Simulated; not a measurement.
**Run report: AlH4OF, nudged elastic band**

AlH4OF, computed with RKS PBE0/def2-SVP.

It belongs to a series of runs on one base structure; here: band between the two ends. Figures and captions count atoms from 1; the log counts them from 0 in places.

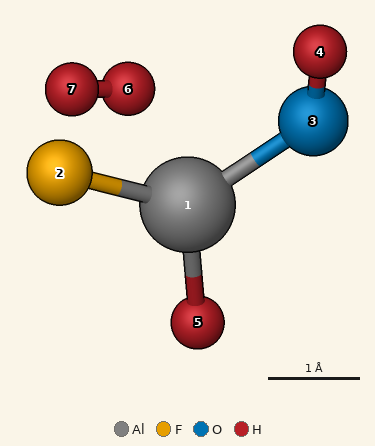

**Figure 1.** The starting structure (ball-and-stick view, seen at a tilt; atoms are numbered from 1 in the order of the input). Sticks mark near contacts.

### Results in brief

```tsv
quantity	value
outcome	converged
highest image above the start	1.272 eV
highest image above the end	0.024 eV
hardware	1 thread of Intel Xeon (Sapphire Rapids), 192 GiB of memory available, shared host
wall time	3.4 min
peak memory	0.14 GiB
```

### Remarks

Whether the highest image is a saddle point, and of what order, was not checked.

### Input
```yaml
crystal:
  periodic: [false, false, false]
  atoms:
    - { symbol: Al, position_ang: [-0.110313, -0.206374, 0.061704] }
    - { symbol: F, position_ang: [0.004089, -0.673575, 1.663149] }
    - { symbol: O, position_ang: [1.258571, -0.285226, -0.932893] }
    - { symbol: H, position_ang: [2.14661, -0.534417, -0.673802] }
    - { symbol: H, position_ang: [-1.507364, 0.094094, -0.578698] }
    - { symbol: H, position_ang: [0.225948, 2.041407, 0.613888] }
    - { symbol: H, position_ang: [0.16016, 1.695191, 1.292953] }
basis:
  gaussian: { orbitals: def2-SVP }
hamiltonian:
  xc: pbe0
neb:
  order_check: false
  images: 5
  f_tol: 0.03
  max_iterations: 60
  final_atoms:
    - { symbol: Al, position_ang: [0.0404356, 0.41265867, -0.17898182] }
    - { symbol: F, position_ang: [-0.02264112, 0.08086142, 1.86662869] }
    - { symbol: O, position_ang: [1.58241663, -0.14111059, -0.66204914] }
    - { symbol: H, position_ang: [1.75695942, -0.9359621, -1.16703928] }
    - { symbol: H, position_ang: [-1.301073, -0.23848883, -0.71470038] }
    - { symbol: H, position_ang: [0.07692032, 1.92176307, 0.42040812] }
    - { symbol: H, position_ang: [0.04468315, 1.03137837, 1.88203481] }
  initial_path:
    images:
      - { positions_ang: [[-0.110313, -0.206374, 0.061704], [0.004089, -0.673575, 1.663149], [1.258571, -0.285226, -0.932893], [2.14661, -0.534417, -0.673802], [-1.507364, 0.094094, -0.578698], [0.225948, 2.041407, 0.613888], [0.16016, 1.695191, 1.292953]] }
      - { positions_ang: [[-0.07247499, -0.13705445, 0.03880108], [0.0014533, -0.46177711, 1.78629785], [1.35494837, -0.17969269, -0.91902303], [2.04969726, -0.66123614, -0.80373529], [-1.45326348, 0.06469142, -0.64970323], [0.17404203, 1.94544885, 0.61392482], [0.12329852, 1.56072012, 1.3797388]] }
      - { positions_ang: [[-0.03463698, -0.06773491, 0.01589816], [-0.00118239, -0.24997921, 1.90944669], [1.45132574, -0.07415938, -0.90515307], [1.95278452, -0.78805528, -0.93366858], [-1.39916297, 0.03528884, -0.72070846], [0.12213606, 1.84949071, 0.61396164], [0.08643703, 1.42624924, 1.46652461]] }
      - { positions_ang: [[0.00320102, 0.00158464, -0.00700476], [-0.00381809, -0.03818132, 2.03259554], [1.5477031, 0.03137393, -0.8912831], [1.85587178, -0.91487442, -1.06360186], [-1.34506245, 0.00588626, -0.79171369], [0.07023008, 1.75353256, 0.61399847], [0.04957555, 1.29177836, 1.55331041]] }
      - { positions_ang: [[0.01561255, 0.13860932, -0.06433045], [-0.01009243, 0.00149959, 1.97727326], [1.55927428, -0.02612091, -0.81487178], [1.82290099, -0.92190365, -1.098081], [-1.3303993, -0.07557211, -0.76604258], [0.07246016, 1.8096094, 0.54946835], [0.04794475, 1.20497836, 1.66288521]] }
      - { positions_ang: [[0.02802408, 0.275634, -0.12165613], [-0.01636678, 0.0411805, 1.92195098], [1.57084546, -0.08361575, -0.73846046], [1.78993021, -0.92893288, -1.13256014], [-1.31573615, -0.15703047, -0.74037148], [0.07469024, 1.86568624, 0.48493823], [0.04631395, 1.11817836, 1.77246001]] }
      - { positions_ang: [[0.0404356, 0.41265867, -0.17898182], [-0.02264112, 0.08086142, 1.86662869], [1.58241663, -0.14111059, -0.66204914], [1.75695942, -0.9359621, -1.16703928], [-1.301073, -0.23848883, -0.71470038], [0.07692032, 1.92176307, 0.42040812], [0.04468315, 1.03137837, 1.88203481]] }
```

Launch command:
```bash
dft run input.yaml --threads 1 --pin off --max-ram 2048MiB --backend cpu --events-out ev --progress --plain --runs-dir out
```

### Output
```
Engine: dft, x86_64-unknown-linux-gnu
Functional definition: PBE0
  parameter a = 0.25
  parameter kappa = 0.804
  parameter beta = 0.06672455060314922
  exchange = (1 - a)*pbe_x(kappa = kappa, mu = beta*pi^2/3) + a*exact_x
  correlation = pbe_c(beta = beta)
660 factors; integrals over basis functions are off by at most 3.5e-4 eV
mean field evaluation 1: about -11408.6992 eV, gradient 5.9e1 eV
mean field evaluation 2: about -11396.5934 eV, gradient 9.9e1 eV
mean field evaluation 4: about -11414.5281 eV, gradient 5.4e0 eV
mean field evaluation 8: about -11414.5837 eV, gradient 6.9e-2 eV
mean field -11414.58368302 eV, -419.4782132682 hartree, gradient 4.1e-6 eV, S^2 0.000000; 0 other end points of the search recorded, 0 dependent functions left out
the calculation of the forces begins
reference -11414.58371088 eV, -419.4782142921 hartree; 17, 17 occupied and 49, 49 virtual orbitals, 660 factors
662 factors; integrals over basis functions are off by at most 1.6e-3 eV
mean field evaluation 16: about -11408.2323 eV, gradient 5.4e1 eV
mean field -11413.33556506 eV, -419.4323457793 hartree, gradient 7.3e-5 eV, S^2 0.000000; 0 other end points of the search recorded, 0 dependent functions left out
[... from here on the field's lines of each further geometry are left out, up to the last ...]
NEB iter   1: max|band force component| = 7.053e0 eV/Å  barrier→ = 1.9537 eV  barrier← = 0.7056 eV  Δτ_max = 0.2000 Å  (161 SCF iters)
NEB iter   2: max|band force component| = 2.675e0 eV/Å  barrier→ = 1.3376 eV  barrier← = 0.0894 eV  Δτ_max = 0.1915 Å  (134 SCF iters)
NEB iter   3: max|band force component| = 1.388e0 eV/Å  barrier→ = 1.2885 eV  barrier← = 0.0404 eV  Δτ_max = 0.0996 Å  (134 SCF iters)
NEB iter   4: max|band force component| = 1.055e0 eV/Å  barrier→ = 1.2840 eV  barrier← = 0.0359 eV  Δτ_max = 0.1914 Å  (131 SCF iters)
NEB iter   5: max|band force component| = 9.450e-1 eV/Å  barrier→ = 1.3550 eV  barrier← = 0.1069 eV  Δτ_max = 0.1918 Å  (138 SCF iters)
NEB iter   6: max|band force component| = 5.270e-1 eV/Å  barrier→ = 1.2851 eV  barrier← = 0.0370 eV  Δτ_max = 0.1988 Å  (132 SCF iters)
NEB iter   7: max|band force component| = 7.394e-1 eV/Å  barrier→ = 1.2835 eV  barrier← = 0.0354 eV  Δτ_max = 0.0821 Å  (131 SCF iters)
NEB iter   8: max|band force component| = 2.941e-1 eV/Å  barrier→ = 1.2750 eV  barrier← = 0.0269 eV  CI = image 5  Δτ_max = 0.0859 Å  (132 SCF iters)
NEB iter   9: max|band force component| = 3.999e-1 eV/Å  barrier→ = 1.2726 eV  barrier← = 0.0245 eV  CI = image 5  Δτ_max = 0.0434 Å  (130 SCF iters)
NEB iter  10: max|band force component| = 1.348e-1 eV/Å  barrier→ = 1.2725 eV  barrier← = 0.0244 eV  CI = image 5  Δτ_max = 0.0873 Å  (133 SCF iters)
NEB iter  11: max|band force component| = 2.655e-1 eV/Å  barrier→ = 1.2724 eV  barrier← = 0.0243 eV  CI = image 5  Δτ_max = 0.0441 Å  (125 SCF iters)
NEB iter  12: max|band force component| = 3.903e-1 eV/Å  barrier→ = 1.2722 eV  barrier← = 0.0241 eV  CI = image 5  Δτ_max = 0.0214 Å  (126 SCF iters)
NEB iter  13: max|band force component| = 2.315e-1 eV/Å  barrier→ = 1.2721 eV  barrier← = 0.0240 eV  CI = image 5  Δτ_max = 0.0215 Å  (122 SCF iters)
NEB iter  14: max|band force component| = 1.129e-1 eV/Å  barrier→ = 1.2723 eV  barrier← = 0.0241 eV  CI = image 5  Δτ_max = 0.0425 Å  (128 SCF iters)
NEB iter  15: max|band force component| = 6.334e-2 eV/Å  barrier→ = 1.2719 eV  barrier← = 0.0238 eV  CI = image 5  Δτ_max = 0.0861 Å  (128 SCF iters)
NEB iter  16: max|band force component| = 4.599e-1 eV/Å  barrier→ = 1.2719 eV  barrier← = 0.0238 eV  CI = image 5  Δτ_max = 0.0436 Å  (125 SCF iters)
NEB iter  17: max|band force component| = 1.799e-1 eV/Å  barrier→ = 1.2719 eV  barrier← = 0.0238 eV  CI = image 5  Δτ_max = 0.0867 Å  (116 SCF iters)
NEB iter  18: max|band force component| = 4.264e-1 eV/Å  barrier→ = 1.2719 eV  barrier← = 0.0238 eV  CI = image 5  Δτ_max = 0.0429 Å  (123 SCF iters)
NEB iter  19: max|band force component| = 1.979e-1 eV/Å  barrier→ = 1.2719 eV  barrier← = 0.0238 eV  CI = image 5  Δτ_max = 0.0849 Å  (122 SCF iters)
NEB iter  20: max|band force component| = 1.191e-1 eV/Å  barrier→ = 1.2719 eV  barrier← = 0.0238 eV  CI = image 5  Δτ_max = 0.0448 Å  (111 SCF iters)
NEB iter  21: max|band force component| = 1.257e-1 eV/Å  barrier→ = 1.2719 eV  barrier← = 0.0238 eV  CI = image 5  Δτ_max = 0.0225 Å  (117 SCF iters)
NEB iter  22: max|band force component| = 8.758e-2 eV/Å  barrier→ = 1.2719 eV  barrier← = 0.0238 eV  CI = image 5  Δτ_max = 0.0225 Å  (115 SCF iters)
NEB iter  23: max|band force component| = 5.290e-2 eV/Å  barrier→ = 1.2719 eV  barrier← = 0.0238 eV  CI = image 5  Δτ_max = 0.0224 Å  (116 SCF iters)
NEB iter  24: max|band force component| = 7.412e-2 eV/Å  barrier→ = 1.2719 eV  barrier← = 0.0238 eV  CI = image 5  Δτ_max = 0.0112 Å  (111 SCF iters)
NEB iter  25: max|band force component| = 6.851e-2 eV/Å  barrier→ = 1.2719 eV  barrier← = 0.0238 eV  CI = image 5  Δτ_max = 0.0112 Å  (108 SCF iters)
NEB iter  26: max|band force component| = 6.324e-2 eV/Å  barrier→ = 1.2719 eV  barrier← = 0.0238 eV  CI = image 5  Δτ_max = 0.0056 Å  (115 SCF iters)
NEB iter  27: max|band force component| = 4.988e-2 eV/Å  barrier→ = 1.2719 eV  barrier← = 0.0238 eV  CI = image 5  Δτ_max = 0.0056 Å  (97 SCF iters)
NEB iter  28: max|band force component| = 3.728e-2 eV/Å  barrier→ = 1.2719 eV  barrier← = 0.0238 eV  CI = image 5  Δτ_max = 0.0056 Å  (97 SCF iters)
the calculation of the forces begins
reference -11414.16995286 eV, -419.4630089654 hartree; 17, 17 occupied and 49, 49 virtual orbitals, 660 factors
664 factors; integrals over basis functions are off by at most 1.7e-3 eV
mean field evaluation 1056: about -11413.2984 eV, gradient 7.7e-2 eV
mean field -11413.31177743 eV, -419.4314716000 hartree, gradient 2.1e-5 eV, S^2 0.000000; 1 other end points of the search recorded, 0 dependent functions left out
the calculation of the forces begins
reference -11413.31180516 eV, -419.4314726192 hartree; 17, 17 occupied and 49, 49 virtual orbitals, 664 factors
NEB iter  29: max|band force component| = 2.208e-2 eV/Å  barrier→ = 1.2719 eV  barrier← = 0.0238 eV  CI = image 5  Δτ_max = 0.0000 Å  (213 SCF iters)
```

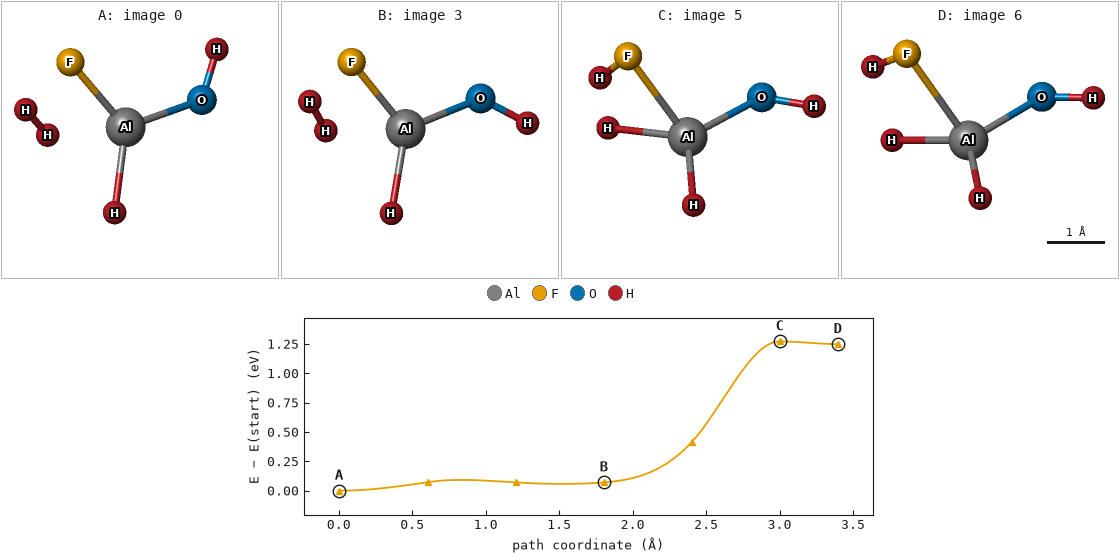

**Figure 2.** Images of the last band (counted from 0; ball-and-stick, seen at a tilt) above the energy along the path; the line is a cubic interpolation that uses the forces. The highest image is number 5, 1.272 eV above the start and 0.024 eV above the end (the climbing image); the end lies 1.248 eV above the start. The path is 3.39 Å long. The band converged in 29 iterations.

```
Total energy: -11413.31180516 eV, -419.4314726192 hartree
Atom 0 at     0.033959     0.300872    -0.078919 Å, force    -0.000047     0.000043     0.000062 eV/Å
Atom 1 at    -0.023979     0.105660     1.866312 Å, force    -0.000004    -0.000068    -0.000058 eV/Å
Atom 2 at     1.577024    -0.175359    -0.611295 Å, force     0.000008     0.000035    -0.000076 eV/Å
Atom 3 at     1.793928    -0.866260    -1.236995 Å, force     0.000039    -0.000050     0.000057 eV/Å
Atom 4 at    -1.327063    -0.195445    -0.703798 Å, force    -0.000006     0.000001     0.000020 eV/Å
Atom 5 at     0.083644     1.845198     0.595701 Å, force     0.000006    -0.000001     0.000010 eV/Å
Atom 6 at     0.040188     1.116434     1.615295 Å, force     0.000005     0.000040    -0.000015 eV/Å
Dipole moment:    -0.038654    -0.081166    -0.078440 e Å
this run last wrote the band of iteration 29 to [file]
```

### The last band as extended XYZ (Å, eV, eV/Å)
```
7
Properties=species:S:1:pos:R:3:forces:R:3 image=0 energy=-11414.58368
Al   -0.1103   -0.2064    0.0617    0.0041  -0.0230  -0.0038
F     0.0041   -0.6736    1.6631   -0.0025   0.0165   0.0048
O     1.2586   -0.2852   -0.9329    0.0075   0.0064  -0.0053
H     2.1466   -0.5344   -0.6738   -0.0031   0.0006  -0.0028
H    -1.5074    0.0941   -0.5787   -0.0021   0.0105   0.0009
H     0.2259    2.0414    0.6139   -0.0003  -0.0172  -0.0009
H     0.1602    1.6952    1.2930   -0.0037   0.0062   0.0072
7
Properties=species:S:1:pos:R:3:forces:R:3 image=1 energy=-11414.51129
Al   -0.1223   -0.2294    0.1739   -0.0279   0.0080  -0.0147
F    -0.1421   -0.7407    1.7613    0.0369  -0.0190  -0.0084
O     1.2927   -0.1516   -0.7166   -0.0815   0.0467  -0.1358
H     2.1466   -0.4858   -0.9618    0.1034  -0.0500   0.1228
H    -1.4945    0.0226   -0.5394   -0.0317   0.0102   0.0316
H     0.5008    1.8945    0.5789   -0.0068   0.0045  -0.0053
H    -0.0035    1.8215    1.1500    0.0077  -0.0004   0.0099
7
Properties=species:S:1:pos:R:3:forces:R:3 image=2 energy=-11414.51342
Al   -0.0654   -0.2489    0.2323    0.0102   0.0040   0.0087
F    -0.1812   -0.6594    1.8416   -0.0204   0.0161   0.0085
O     1.4937   -0.2367   -0.4211    0.0410  -0.0201   0.0609
H     1.8715   -0.3662   -1.2873   -0.0493   0.0156  -0.0668
H    -1.4063   -0.0843   -0.5740    0.0215  -0.0116  -0.0208
H     0.5033    1.8866    0.5573   -0.0026  -0.0015   0.0074
H    -0.0379    1.8401    1.0974   -0.0005  -0.0026   0.0021
7
Properties=species:S:1:pos:R:3:forces:R:3 image=3 energy=-11414.51324
Al    0.0056   -0.1869    0.1875   -0.0190  -0.0481   0.0356
F    -0.1111   -0.4374    1.8362   -0.0175  -0.0555   0.0089
O     1.5599   -0.3167   -0.4714    0.0208  -0.0354   0.0162
H     1.8177   -0.5623   -1.3589   -0.0065   0.0505  -0.0239
H    -1.3162   -0.0775   -0.6593    0.0071   0.0092   0.0061
H     0.1526    2.0257    0.6148    0.0150   0.0259  -0.0260
H     0.0692    1.6863    1.2974    0.0000   0.0534  -0.0168
7
Properties=species:S:1:pos:R:3:forces:R:3 image=4 energy=-11414.16993
Al    0.0246    0.0416    0.0965   -0.0236  -0.6781   0.4574
F    -0.0452   -0.1577    1.8021   -0.0557  -0.6619  -0.1646
O     1.5637   -0.1567   -0.5951   -0.0396   0.0294   0.0485
H     1.8031   -0.8066   -1.2573    0.0171   0.1269  -0.0373
H    -1.3221   -0.1335   -0.7016    0.0095   0.1586   0.0137
H     0.0922    1.9080    0.7224    0.0317   0.1703   0.3096
H     0.0614    1.4360    1.3792    0.0607   0.8548  -0.6274
7
Properties=species:S:1:pos:R:3:forces:R:3 image=5 energy=-11413.31178
Al    0.0340    0.3009   -0.0789    0.0000   0.0000   0.0001
F    -0.0240    0.1057    1.8663    0.0000  -0.0001  -0.0001
O     1.5770   -0.1754   -0.6113    0.0000   0.0000  -0.0001
H     1.7939   -0.8663   -1.2370    0.0000  -0.0001   0.0001
H    -1.3271   -0.1954   -0.7038    0.0000   0.0000   0.0000
H     0.0836    1.8452    0.5957    0.0000   0.0000   0.0000
H     0.0402    1.1164    1.6153    0.0000   0.0000   0.0000
7
Properties=species:S:1:pos:R:3:forces:R:3 image=6 energy=-11413.33556
Al    0.0404    0.4127   -0.1790   -0.0018   0.0063   0.0084
F    -0.0226    0.0809    1.8666    0.0023  -0.0074   0.0078
O     1.5824   -0.1411   -0.6620   -0.0110  -0.0025  -0.0015
H     1.7570   -0.9360   -1.1670    0.0075  -0.0011   0.0028
H    -1.3011   -0.2385   -0.7147    0.0028   0.0052  -0.0067
H     0.0769    1.9218    0.4204   -0.0062   0.0007  -0.0111
H     0.0447    1.0314    1.8820    0.0064  -0.0012   0.0004
```
